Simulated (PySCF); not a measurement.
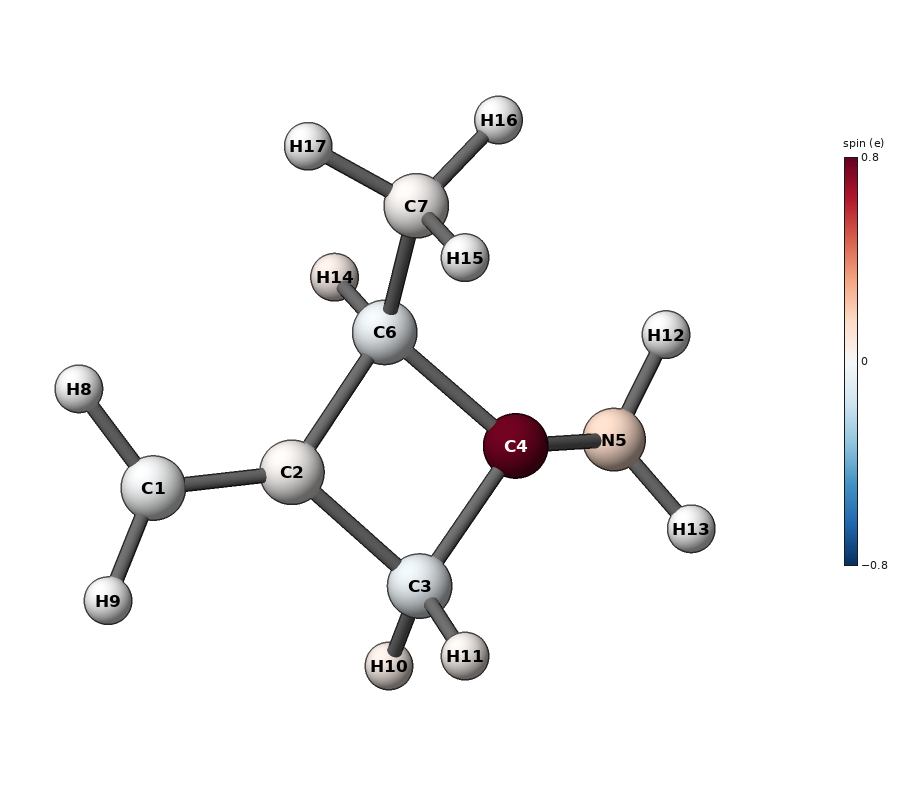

Atoms are coloured by their Mulliken spin populations. State: neutral, doublet. Computed geometry: GFN2-xTB optimisation. No frequency run is at hand to confirm it as a minimum. Properties computed with UKS B3LYP, pcH-1 on C H N, non-relativistic (PySCF 2.14.0).

> Which atom carries the largest spin population?

C4 (0.78 e).

> Which atom has the lowest spin population?

C3 (−0.05 e); a negative value comes from spin polarisation.

Give the Mulliken spin populations atom by atom.

| atom | value (e) |
| --- | --- |
| C1 | −0.01 |
| C2 | 0.01 |
| C3 | −0.05 |
| C4 | 0.78 |
| N5 | 0.15 |
| C6 | −0.04 |
| C7 | 0.02 |
| H8 | 0.00 |
| H9 | 0.00 |
| H10 | 0.05 |
| H11 | 0.03 |
| H12 | 0.00 |
| H13 | 0.00 |
| H14 | 0.05 |
| H15 | 0.01 |
| H16 | 0.00 |
| H17 | 0.00 |

Mulliken values depend strongly on the basis set.

The PySCF run behind this (17 atoms in its input) took 69 s of wall time on one thread of Arm Neoverse V1, with a peak memory of 1 GiB. The host was shared, so the time is rough.
